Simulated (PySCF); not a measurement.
# C2H11B4N3: NMR shielding calculation

The run: NMR shielding calculation of C2H11B4N3. Method and program: GIAO PBE0/pcSseg-1 NMR shielding, non-relativistic, gas phase (PySCF 2.14.0).

The geometry comes from this level: PBE0-D3(BJ)/def2-SVP. It belongs to a series of runs on one base structure; here: H on N replaced by BMe2. Figures and captions count atoms from 1; the log counts them from 0 in places.

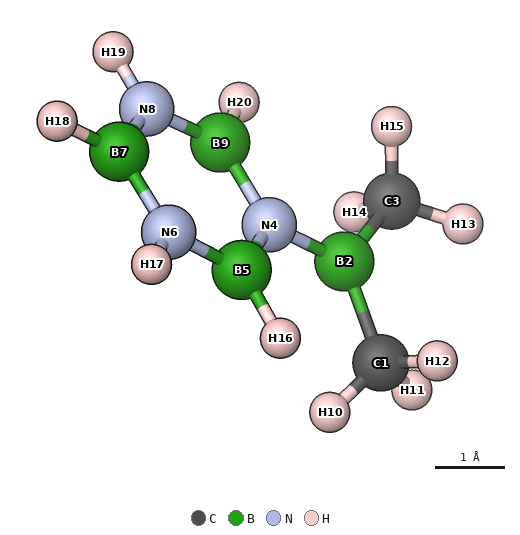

The input geometry (ball-and-stick view, seen at a tilt; atoms are numbered from 1 in the order of the input). Bond lengths as drawn: B–C 1.58 Å, B–H 1.21 Å, B–N 1.42 to 1.46 Å, C–H 1.10 to 1.11 Å and H–N 1.01 Å.

## Input file
```
{"job": {"kind": "nmr", "xc": "PBE0", "basis": "pcSseg-1"}, "charge": 0, "multiplicity": 1}
C     -2.282366    -1.064110    -0.491132
B     -1.310024     0.170466    -0.338252
C     -1.938334     1.614667    -0.450587
N      0.118209    -0.015482    -0.100583
B      0.749306    -1.297794    -0.332182
N      2.145800    -1.446185    -0.100047
B      2.971356    -0.387153     0.377114
N      2.327129     0.861916     0.613192
B      0.940053     1.076638     0.377317
H     -1.978394    -1.969423     0.051902
H     -3.310869    -0.796908    -0.202562
H     -2.328804    -1.336607    -1.562180
H     -2.858615     1.605402    -1.054720
H     -2.242699     1.936312     0.563277
H     -1.260600     2.389539    -0.834464
H      0.122835    -2.243678    -0.742101
H      2.565587    -2.347351    -0.286175
H      4.154598    -0.539751     0.571569
H      2.877020     1.638164     0.956813
H      0.471715     2.164842     0.605025
```

The first line tells a small driver script what to run in PySCF; the rest is the geometry in Å.

Run as:
```bash
OMP_NUM_THREADS=1 python <driver script> task.json out
```

## The program's output
```
coarse grid: 16528 points
cycle   1  E = -346.1731679805  dE =  9.649e-01  |g| = 6.277e-01  |ddm| = 3.828e+00
cycle   2  E = -346.1371446984  dE =  3.602e-02  |g| = 7.617e-01  |ddm| = 1.046e+00
cycle   3  E = -346.2696194070  dE = -1.325e-01  |g| = 7.079e-02  |ddm| = 5.860e-01
cycle   4  E = -346.2704841957  dE = -8.648e-04  |g| = 3.306e-02  |ddm| = 6.277e-02
cycle   5  E = -346.2707299062  dE = -2.457e-04  |g| = 5.222e-03  |ddm| = 2.492e-02
cycle   6  E = -346.2707355601  dE = -5.654e-06  |g| = 2.559e-03  |ddm| = 5.761e-03
final grid: 159320 points
cycle   7  E = -346.3089579398  dE = -5.035e-05  |g| = 1.199e-02  |ddm| = 3.395e-02
cycle   8  E = -346.3089363087  dE =  2.163e-05  |g| = 1.587e-02  |ddm| = 1.804e-02
cycle   9  E = -346.3089897975  dE = -5.349e-05  |g| = 1.125e-03  |ddm| = 9.689e-03
cycle  10  E = -346.3089900834  dE = -2.858e-07  |g| = 2.840e-04  |ddm| = 1.014e-03
cycle  11  E = -346.3089901009  dE = -1.750e-08  |g| = 1.007e-04  |ddm| = 2.697e-04
cycle  12  E = -346.3089901028  dE = -1.957e-09  |g| = 2.855e-05  |ddm| = 7.335e-05
cycle  13  E = -346.3089901030  dE = -1.846e-10  |g| = 6.212e-06  |ddm| = 2.505e-05
```

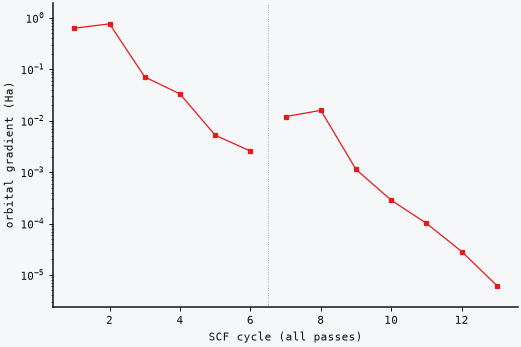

Convergence of the self-consistent field: orbital gradient against the SCF cycle. The dotted line marks the change from a coarse to the final integration grid. The first 6 cycles use a coarse grid, the final grid takes over at cycle 7, and the field converges after 13 cycles in all.

```
converged SCF energy = -346.3089901030

GIAO shielding tensors (ppm)
atom      isotropic    diamagn.    paramagn.     s11        s22        s33       span
  0 C      172.406     254.115     -81.708    162.384    169.693    185.142     22.758
  1 B       35.709     189.004    -153.295    -24.022     25.958    105.192    129.214
  2 C      172.355     254.140     -81.785    162.548    169.537    184.980     22.432
  3 N       72.272     329.674    -257.402    -44.660     -7.217    268.694    313.353
  4 B       69.972     198.779    -128.807     42.671     56.377    110.867     68.195
  5 N      116.856     324.748    -207.892    -31.730    150.688    231.609    263.339
  6 B       72.677     196.919    -124.242     45.857     57.610    114.564     68.707
  7 N      116.821     324.844    -208.022    -31.799    150.685    231.577    263.376
  8 B       69.990     198.925    -128.935     42.683     56.408    110.879     68.195
  9 H       30.325      32.429      -2.105     25.412     29.940     35.623     10.211
 10 H       30.453      30.237       0.217     26.362     29.805     35.193      8.831
 11 H       30.441      30.226       0.215     26.845     28.839     35.638      8.792
 12 H       30.457      30.066       0.391     26.368     29.799     35.203      8.835
 13 H       30.441      30.575      -0.134     26.831     28.866     35.626      8.794
 14 H       30.324      32.216      -1.892     25.415     29.947     35.609     10.193
 15 H       26.057      32.887      -6.830     22.128     26.011     30.031      7.903
 16 H       25.471      29.645      -4.173     21.291     25.591     29.532      8.241
 17 H       26.479      27.454      -0.974     23.756     26.848     28.833      5.077
 18 H       25.470      29.814      -4.344     21.290     25.592     29.528      8.239
 19 H       26.059      33.046      -6.987     22.125     26.006     30.046      7.921
```

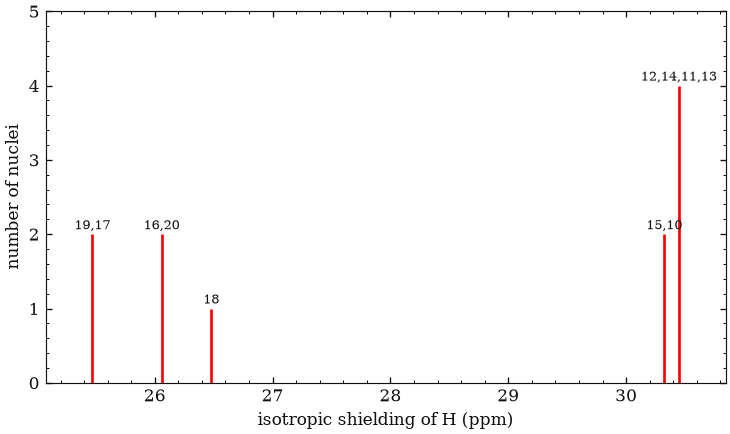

Isotropic shieldings of the hydrogen nuclei in this fixed geometry, labelled by atom number; shielding grows to the right, so chemical shift grows to the left. The least shielded is H19 (25.5 ppm), the most shielded H13 (30.5 ppm).

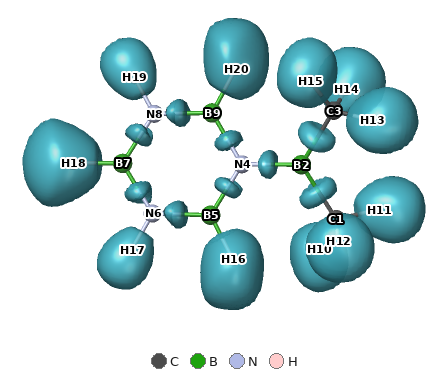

Isosurface of the ELF at 0.85 (cyan), seen at a tilt. Only the valence region is drawn (cores and ρ < 0.01 e/Å³ removed).

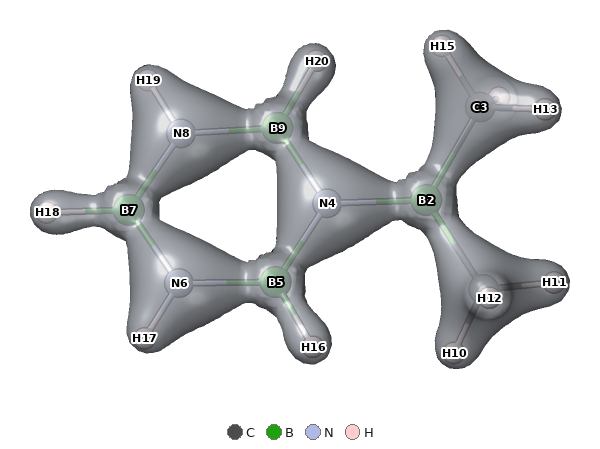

Isosurface of the total electron density at 1 e/Å³ (grey), seen at a tilt. At this value the surface is in one piece. On the grid the lowest density along these lines, outside the cores, is 1.4 e/Å³ (B–N, 1.42 Å), 1.3 e/Å³ (C–B, 1.58 Å), 2.3 e/Å³ (N–H, 1.01 Å) and 1.8 e/Å³ (C–H, 1.10 Å).

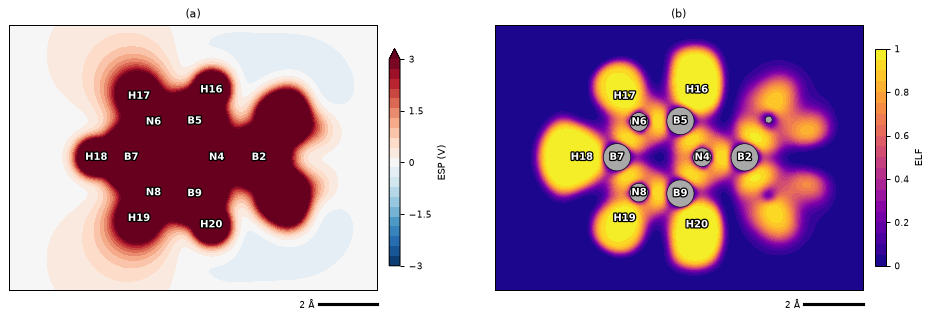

(a) molecular electrostatic potential; (b) electron localisation function on the plane of atoms B5, N6 and H17. Grey discs, where drawn, cover atomic cores. Atoms in the plane: B, N and H. N–H (1.01 Å): the ELF climbs to about 1 towards the hydrogen, as it does in any bond to H (a covalent bond by its length). The potential has no marked negative region in this plane.

## Results in brief

| quantity | value |
| --- | --- |
| outcome | converged |
| total energy | −346.308990 hartree |
| HOMO | −8.14 eV |
| LUMO | −0.50 eV |
| dipole moment | 0.95 D |
| isotropic shielding, C | 172.4 to 172.4 ppm |
| isotropic shielding, B | 35.7 to 72.7 ppm |
| isotropic shielding, N | 72.3 to 116.9 ppm |
| isotropic shielding, H | 25.5 to 30.5 ppm |
| hardware | 1 CPU thread, shared host |
| wall time | 1.9 min |
| peak memory | 0.92 GiB |

Hardware: one thread of Intel Xeon at 2.5 GHz. The machine was shared with other jobs.
